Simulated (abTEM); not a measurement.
# Rocking curve of the 1 −1 1 reflection of Mn₃CGe

Mn₃CGe, cubic, space group Pm3̄m (No. 221); a = 3.801 Å. A beam of 300 keV electrons is tilted in steps through the Bragg condition of 1 −1 1 (1.0 on the axis, a tilt of 4.49 mrad), in a multislice simulation (abTEM) with the atoms at rest. It is also turned 55 mrad off the zone axis [110], so that at the Bragg condition 74 % or more of the intensity stays in the row of reflections through the direct beam and 1 −1 1.

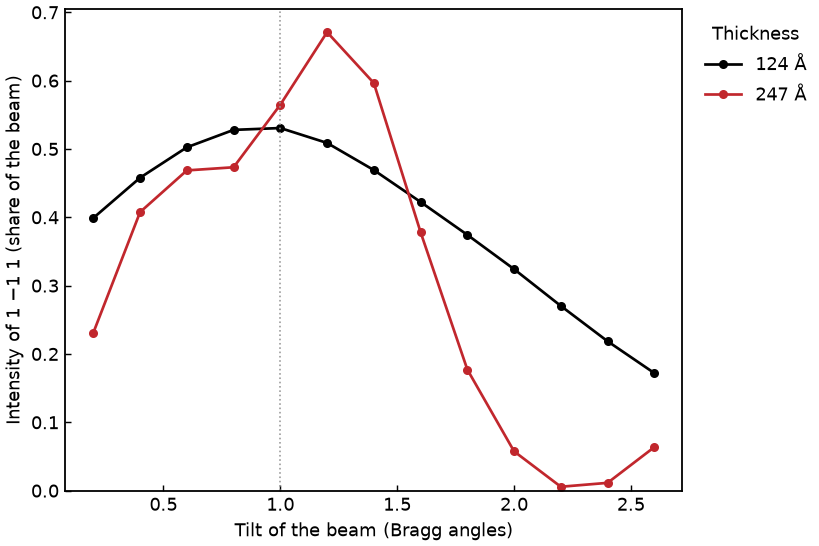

Behind 124 Å the curve is a single broad hump of 53 %. Behind 247 Å the highest value shown is 67 %, at 1.2 Bragg angles. The potential includes the change by bonding. With free atoms alone the curve for 247 Å would differ by up to 2 % of its highest value; such differences let electron diffraction measure bonding. Whether Mn₃CGe takes this structure at room conditions isn't tested here.

Cost of the run (abTEM, rocking curves, Mn3GeC): 12 s of wall time on 1 thread of Arm Neoverse V2, shared host.
